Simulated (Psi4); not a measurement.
**SOF2 (charge +1): single-point calculation**

- system: SOF2, charge +1, multiplicity 2
- method: PBE/aug-cc-pVDZ, UKS (Psi4 1.11)

The geometry is that of the parent species in another charge or spin state. The geometry comes from this level: PBE0-D4/def2-TZVP.

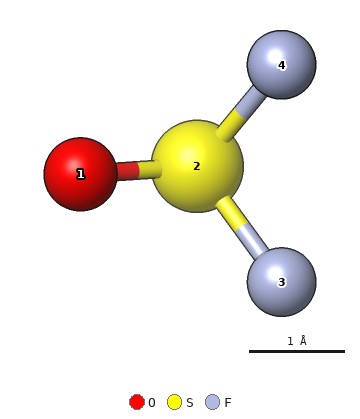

Fig. 1: The structure as given in the input (ball-and-stick view, seen at a tilt; atoms are numbered from 1 in the order of the input). Bond lengths as drawn: F–S 1.59 Å and O–S 1.42 Å.

The input (calc.inp)
```
memory 1600 mb

molecule {
  1 2
  O      1.76198064     0.12585576    -1.92336325
  S     -0.28591556    -0.80540127    -0.46430571
  F     -2.12480805     1.51971775     0.00075589
  F      0.64874298    -0.84017224     2.38691307
  units au
  symmetry c1
}

set reference uks
set puream true
set e_convergence 1e-09
set d_convergence 1e-08
set scf_type pk
set dft_radial_points 99
set dft_spherical_points 590
set maxiter 100

result, w = energy("pbe/aug-cc-pVDZ", return_wfn=True)
print_variables()
```

Hardware: 1 thread of Intel Xeon (Sapphire Rapids), 64 GiB of memory available, shared host.

Launch command:
```bash
psi4 -n 1 calc.inp calc.out
```

Output
```
Psi4 1.11 release

   => Loading Basis Set <=

    Name: AUG-CC-PVDZ
    Role: ORBITAL
    Keyword: BASIS

         ---------------------------------------------------------
                                   SCF
                              UKS Reference
                        1 Threads,   1525 MiB Core
         ---------------------------------------------------------

  ==> Geometry <==

    Molecular point group: c1
    Full point group: C1

    Geometry (in Bohr), charge = 1, multiplicity = 2:

       Center              X                  Y                   Z               Mass
    ------------   -----------------  -----------------  -----------------  -----------------
         O            1.866692889290     0.251804310657    -1.920490544578    15.994914619570
         S           -0.181203310710    -0.679452719343    -0.461433004578    31.972071174400
         F           -2.020095800710     1.645666300657     0.003628595422    18.998403162730
         F            0.753455229290    -0.714223689343     2.389785775422    18.998403162730

  Running in c1 symmetry.

  Rotational constants: A =      0.28509  B =      0.27837  C =      0.16483 [cm^-1]
  Rotational constants: A =   8546.79327  B =   8345.33366  C =   4941.51750 [MHz]
  Nuclear repulsion =  193.929517276310037

  Charge       = 1
  Multiplicity = 2
  Electrons    = 41
  Nalpha       = 21
  Nbeta        = 20

  ==> Algorithm <==

  SCF Algorithm Type is PK.
  DIIS enabled.
  MOM disabled.
  Fractional occupation disabled.
  Guess Type is SAD.
  Energy threshold   = 1.00e-09
  Density threshold  = 1.00e-08
  Integral threshold = 1.00e-12

  ==> Primary Basis <==

  Basis Set: AUG-CC-PVDZ
    Blend: AUG-CC-PVDZ
    Number of shells: 38
    Number of basis functions: 96
    Number of Cartesian functions: 104
    Spherical Harmonics?: true
    Max angular momentum: 2

  ==> DFT Potential <==

   => LibXC <=

    Version 7.1.2

   => Composite Functional: PBE <=

    PBE GGA Exchange-Correlation Functional

    Deriv               =              1
    GGA                 =           TRUE
    Meta                =          FALSE

    Exchange Hybrid     =          FALSE
    MP2 Hybrid          =          FALSE

   => Exchange Functionals <=

    1.0000     XC_GGA_X_PBE

   => Correlation Functionals <=

    1.0000     XC_GGA_C_PBE

   => LibXC Density Thresholds  <==

    XC_GGA_C_PBE:  1.00E-12
    XC_GGA_X_PBE:  1.00E-15

   => Molecular Quadrature <=

    Radial Scheme          =       TREUTLER
    Pruning Scheme         =           NONE
    Nuclear Scheme         =       TREUTLER

    Blocking Scheme        =         OCTREE
    BS radius alpha        =              1
    Pruning alpha          =              1
    Radial Points          =             99
    Spherical Points       =            590
    Total Points           =         227967
    Total Blocks           =           1740
    Max Points             =            256
    Max Functions          =             96
    Weights Tolerance      =       1.00E-15

  ==> Integral Setup <==

  Using in-core PK algorithm.
   Calculation information:
      Number of atoms:                   4
      Number of AO shells:              38
      Number of primitives:            128
      Number of atomic orbitals:       104
      Number of basis functions:        96

      Integral cutoff                 1.00e-12
      Number of threads:                 1

  Performing in-core PK
  Using 21682992 doubles for integral storage.
  We computed 274266 shell quartets total.
  Whereas there are 274911 unique shell quartets.

  ==> DiskJK: Disk-Based J/K Matrices <==

    J tasked:                  Yes
    K tasked:                   No
    wK tasked:                  No
    Memory [MiB]:              648
    Schwarz Cutoff:          1E-12

  Cached 50.0% of DFT collocation blocks in 0.285 [GiB].

  Minimum eigenvalue in the overlap matrix is 2.0790996335E-03.
  Reciprocal condition number of the overlap matrix is 3.4396388788E-04.
    Using symmetric orthogonalization.

  ==> Pre-Iterations <==

  SCF Guess: Superposition of Atomic Densities via on-the-fly atomic UHF (no occupation information).

   -------------------------
    Irrep   Nso     Nmo
   -------------------------
     A         96      96
   -------------------------
    Total      96      96
   -------------------------

  ==> Iterations <==

                        Total Energy        Delta E     RMS |[F,P]|

   @UKS iter SAD:  -672.81070497073654   -6.72811e+02   0.00000e+00
   @UKS iter   1:  -671.96158370286093    8.49121e-01   8.34935e-03 DIIS/ADIIS
   @UKS iter   2:  -668.55555706965652    3.40603e+00   2.63531e-02 DIIS/ADIIS
   @UKS iter   3:  -672.10060810882794   -3.54505e+00   6.22600e-03 DIIS/ADIIS
   @UKS iter   4:  -672.12473076589185   -2.41227e-02   5.47624e-03 DIIS/ADIIS
   @UKS iter   5:  -672.22938037957101   -1.04650e-01   9.20968e-04 DIIS/ADIIS
   @UKS iter   6:  -672.23298271049941   -3.60233e-03   1.80447e-04 DIIS/ADIIS
   @UKS iter   7:  -672.23309592148235   -1.13211e-04   4.58346e-05 DIIS
   @UKS iter   8:  -672.23310488848301   -8.96700e-06   1.57641e-05 DIIS
   @UKS iter   9:  -672.23310588419906   -9.95716e-07   6.08496e-06 DIIS
   @UKS iter  10:  -672.23310598151704   -9.73180e-08   3.37525e-06 DIIS
   @UKS iter  11:  -672.23310601762853   -3.61115e-08   1.06720e-06 DIIS
   @UKS iter  12:  -672.23310602264803   -5.01950e-09   1.71952e-07 DIIS
   @UKS iter  13:  -672.23310602276592   -1.17893e-10   4.33322e-08 DIIS
   @UKS iter  14:  -672.23310602277411   -8.18545e-12   9.55028e-09 DIIS
  Energy and wave function converged.

  ==> Post-Iterations <==

   Electrons on quadrature grid:
      Nalpha   =   20.9999991574 ; deviation = -8.426e-07
      Nbeta    =   19.9999990871 ; deviation = -9.129e-07
      Ntotal   =   40.9999982445 ; deviation = -1.756e-06

   @Spin Contamination Metric:   3.683426825E-03
   @S^2 Expected:                7.500000000E-01
   @S^2 Observed:                7.536834268E-01
   @S   Expected:                5.000000000E-01
   @S   Observed:                5.000000000E-01

    Orbital Energies [Eh]
    ---------------------

    Alpha Occupied:

       1A    -88.656861     2A    -24.646034     3A    -24.646022
       4A    -19.189265     5A     -8.240519     6A     -6.262940
       7A     -6.262822     8A     -6.258494     9A     -1.510500
      10A     -1.443561    11A     -1.370977    12A     -0.982184
      13A     -0.847009    14A     -0.825375    15A     -0.791810
      16A     -0.728123    17A     -0.713542    18A     -0.683184
      19A     -0.678789    20A     -0.653820    21A     -0.643014

    Alpha Virtual:

      22A     -0.392332    23A     -0.347626    24A     -0.266796
      25A     -0.178305    26A     -0.130469    27A     -0.124878
      28A     -0.110473    29A     -0.057562    30A     -0.047347
      31A     -0.046065    32A     -0.040154    33A     -0.039056
      34A      0.009339    35A      0.028791    36A      0.044407
      37A      0.044729    38A      0.056893    39A      0.070023
      40A      0.070213    41A      0.110060    42A      0.128624
      43A      0.129816    44A      0.150609    45A      0.207137
      46A      0.303739    47A      0.402911    48A      0.456117
      49A      0.460447    50A      0.476378    51A      0.479661
      52A      0.546635    53A      0.583793    54A      0.602609
      55A      0.624049    56A      0.678468    57A      0.740219
      58A      0.761020    59A      0.766515    60A      0.786101
      61A      0.806029    62A      0.903000    63A      0.930299
      64A      1.001148    65A      1.004415    66A      1.012346
      67A      1.021641    68A      1.033456    69A      1.054646
      70A      1.113222    71A      1.128700    72A      1.175537
      73A      1.206901    74A      1.321776    75A      1.336474
      76A      1.514313    77A      1.613469    78A      1.617583
      79A      2.259316    80A      2.470404    81A      2.481150
      82A      2.775782    83A      2.787544    84A      2.852684
      85A      2.890552    86A      3.052040    87A      3.950518
      88A      4.002379    89A      4.014214    90A      4.053439
      91A      4.075582    92A      4.106410    93A      4.146328
      94A      4.149718    95A      4.202707    96A      4.316543

    Beta Occupied:

       1A    -88.655432     2A    -24.642231     3A    -24.642218
       4A    -19.177247     5A     -8.238963     6A     -6.261836
       7A     -6.261793     8A     -6.254966     9A     -1.502187
      10A     -1.435068    11A     -1.350213    12A     -0.965198
      13A     -0.837350    14A     -0.805307    15A     -0.778055
      16A     -0.717981    17A     -0.704723    18A     -0.679049
      19A     -0.661644    20A     -0.645174

    Beta Virtual:

      21A     -0.594546    22A     -0.378693    23A     -0.330211
      24A     -0.254752    25A     -0.172445    26A     -0.125533
      27A     -0.123608    28A     -0.106943    29A     -0.051301
      30A     -0.041751    31A     -0.041382    32A     -0.037580
      33A     -0.036930    34A      0.011984    35A      0.032791
      36A      0.049310    37A      0.054069    38A      0.062540
      39A      0.071396    40A      0.075153    41A      0.116946
      42A      0.133038    43A      0.133571    44A      0.154197
      45A      0.213755    46A      0.318667    47A      0.405930
      48A      0.461029    49A      0.465857    50A      0.485173
      51A      0.493504    52A      0.550505    53A      0.592878
      54A      0.609597    55A      0.636492    56A      0.688688
      57A      0.753152    58A      0.765403    59A      0.782154
      60A      0.789453    61A      0.815878    62A      0.904762
      63A      0.940798    64A      1.010050    65A      1.011027
      66A      1.015783    67A      1.031975    68A      1.041657
      69A      1.058948    70A      1.120218    71A      1.137209
      72A      1.184927    73A      1.212978    74A      1.327366
      75A      1.341074    76A      1.523721    77A      1.618084
      78A      1.622887    79A      2.275833    80A      2.477028
      81A      2.487521    82A      2.817259    83A      2.823785
      84A      2.887307    85A      2.897434    86A      3.069249
      87A      3.957064    88A      4.005074    89A      4.021798
      90A      4.056589    91A      4.085116    92A      4.119005
      93A      4.159080    94A      4.159096    95A      4.210638
      96A      4.322433

    Final Occupation by Irrep:
              A
    DOCC [    20 ]
    SOCC [     1 ]
    NA   [    21 ]
    NB   [    20 ]

  @UKS Final Energy:  -672.23310602277411

   => Energetics <=

    Nuclear Repulsion Energy =            193.9295172763100368
    One-Electron Energy =               -1302.4344941967062823
    Two-Electron Energy =                 490.6488165573914557
    DFT Exchange-Correlation Energy =     -54.3769456597692127
    Empirical Dispersion Energy =           0.0000000000000000
    VV10 Nonlocal Energy =                  0.0000000000000000
    Total Energy =                       -672.2331060227741091

  UHF NO Occupations:
  HONO-2 :   19  A 1.9997827
  HONO-1 :   20  A 1.9986931
  HONO-0 :   21  A 1.0000000
  LUNO+0 :   22  A 0.0013069
  LUNO+1 :   23  A 0.0002173
  LUNO+2 :   24  A 0.0001246
  LUNO+3 :   25  A 0.0001084

Computation Completed

Properties will be evaluated at   0.000000,   0.000000,   0.000000 [a0]

Properties computed using the SCF density matrix

 Multipole Moments:

 ------------------------------------------------------------------------------------
     Multipole            Electronic (a.u.)      Nuclear  (a.u.)        Total (a.u.)
 ------------------------------------------------------------------------------------

 L = 1.  Multiply by 2.5417464519 to convert [e a0] to [Debye]
 Dipole X            :         -0.8416092            0.6345250           -0.2070842
 Dipole Y            :         -0.1542424           -0.4738255           -0.6280680
 Dipole Z            :          0.8255214           -1.2061231           -0.3806016
 Magnitude           :                                                    0.7630274

 ------------------------------------------------------------------------------------

	total time  =         21 seconds =       0.35 minutes

  Variable Map:
  ----------------------------------------------------------------------------
  "CURRENT ENERGY"              =>    -672.233106022774
  "CURRENT REFERENCE ENERGY"    =>    -672.233106022774
  "DD SOLVATION ENERGY"         =>       0.000000000000
  "DFT FUNCTIONAL TOTAL ENERGY" =>    -672.233106022774
  "DFT TOTAL ENERGY"            =>    -672.233106022774
  "DFT VV10 ENERGY"             =>       0.000000000000
  "DFT XC ENERGY"               =>     -54.376945659769
  "GRID ELECTRONS ALPHA"        =>      20.999999157360
  "GRID ELECTRONS BETA"         =>      19.999999087111
  "GRID ELECTRONS TOTAL"        =>      40.999998244471
  "NUCLEAR REPULSION ENERGY"    =>     193.929517276310
  "ONE-ELECTRON ENERGY"         =>   -1302.434494196706
  "PCM POLARIZATION ENERGY"     =>       0.000000000000
  "PE ENERGY"                   =>       0.000000000000
  "SCF ITERATION ENERGY"        =>    -672.233106022774
  "SCF ITERATIONS"              =>      14.000000000000
  "SCF TOTAL ENERGY"            =>    -672.233106022774
  "TWO-ELECTRON ENERGY"         =>     490.648816557391
  "XC GRID RADIAL POINTS"       =>      99.000000000000
  "XC GRID SPHERICAL POINTS"    =>     590.000000000000
  "XC GRID TOTAL POINTS"        =>  227967.000000000000

  Array Variable Map:
  ----------------------------------------------------------------------------
  "CURRENT DIPOLE"              =>      -0.207084202202 ... -0.380601646855 1 by 3
  "SCF DIPOLE"                  =>      -0.207084202202 ... -0.380601646855 1 by 3
  "SCF TOTAL ENERGIES"          =>    -672.810704970737 ... -672.233106022774 1 by 15

    Psi4 run time: 0:00:21.29
```

Summary

| quantity | value |
| --- | --- |
| outcome | converged |
| total energy | −672.233106 hartree |
| basis functions | 96 |
| ⟨S²⟩ | 0.754 |
| wall time | 23 s |
| peak memory | 0.75 GiB |
